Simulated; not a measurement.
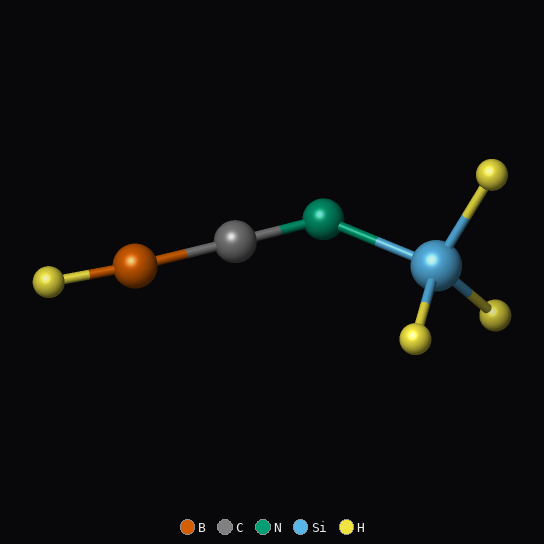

The geometry was computed by an optimisation with PBE0-D4/def2-TZVP. No frequency run is at hand to confirm it as a minimum. Method: RKS PBE0-D4/def2-TZVPP.

Give the HOMO–LUMO gap at this level.

Answer. 2.14 eV.

Give the dispersion correction at this level.

Answer. −12.4 kJ/mol.

What is the HOMO energy (Kohn–Sham orbital)?

Answer. −5.57 eV.

Time and hardware: the PBE0-D4/def2-TZVPP run behind this (8 atoms in its input) took 4.1 s of wall time on 2 threads of Arm Neoverse V1. The host was shared, and the program was a development build.
